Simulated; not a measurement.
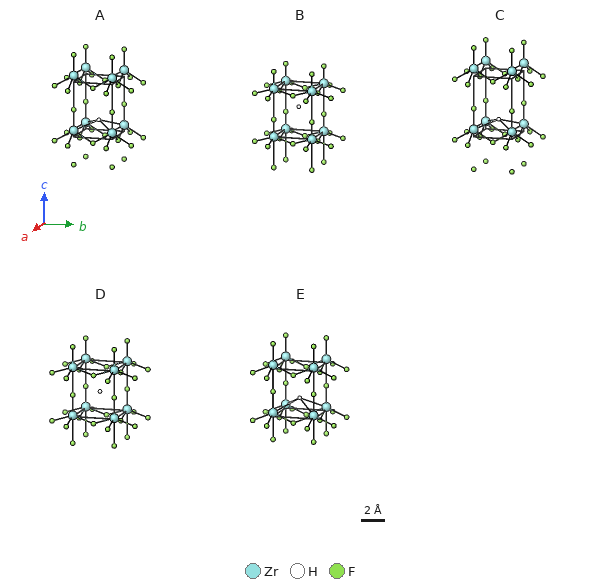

5 geometries from one relaxation of a crystal of ZrHF3 (a generated structure, set up in P4mm) (coarse preliminary run), in shuffled order. The picture is a ball-and-stick view of the cell of the calculation, seen slightly off an axis.

Computed with an electronic-structure code, DFT PBE, scalar-relativistic, plane waves, PAW. Settings: plane-wave cutoff 420 eV; k-point mesh 6 × 6 × 4; occupations gaussian; smearing width 0.1 eV; no spin polarisation; cell and atoms relaxed; force threshold 0.04 eV/Å; at most 70 steps.

Q: Put them in the order of the run, from the start to the converged end.

A: B, D, E, A, C. They are steps 0, 3, 6, 14, 26, at +1359 meV per atom, +317 meV per atom, +101 meV per atom, +12.6 meV per atom relative to the last. Over 20 accepted moves (26 points after the start) the energy falls by 1359 meV per atom. The largest force component goes from 18 to 0.012 eV/Å. The pressure goes from 74.70 to 0.06 GPa. The line search rejected the trial step at point 24 of the run. The SCF was repeated 5 times at an unchanged geometry on a basis and grid sized afresh for the cell, which shifted the energy by 21.1 meV per atom at most. The H atom moves most relative to the cell: 1.80 Å along −c. By element the largest moves are H 1.80 Å, Zr 0.68 Å, F 0.59 Å. The drawn cell changes as follows: a = b 3.564 → 3.565 Å (+0.1 %), c 4.380 → 5.535 Å (+26.4 %); the volume changes by +26.5 %. Near-neighbour distances that change, for instance: H–Zr 3.549 → 2.611 Å, F–Zr 2.812 → 3.641 Å, F–Zr 1.568 → 1.894 Å, F–Zr 1.857 → 2.080 Å. Bond angles that change, for instance: F–Zr–F 147.3° → 118.0°, Zr–F–Zr 147.3° → 118.0°, F–Zr–F 106.4° → 121.0°. The space group stays P4mm (No. 99). Cost: 6.3 min on 1 thread of Intel(R) Xeon(R) Processor @ 2.50GHz (Skylake/Cascade Lake), on a shared host, peak memory 0.4 GiB.
